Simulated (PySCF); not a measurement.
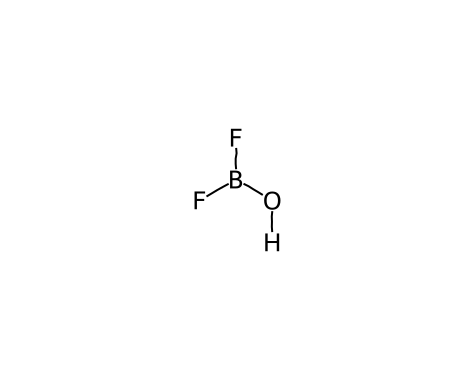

Source: calculation with PySCF.

Skeletal drawing of a molecule.

> Write the SMILES.

OB(F)F

> What is the molecular formula?

BF2HO.

> An optimisation with PBE0-D3(BJ)/def2-SVP gave a structure of which point group?

Cs.

Cost: the PBE0-D3(BJ)/def2-SVP geometry optimisation behind this (5 atoms in its input) needed 15 s of wall time on one thread of Arm Neoverse N1, with a peak memory of 0.27 GiB. The host was shared with other jobs, which can slow a run.
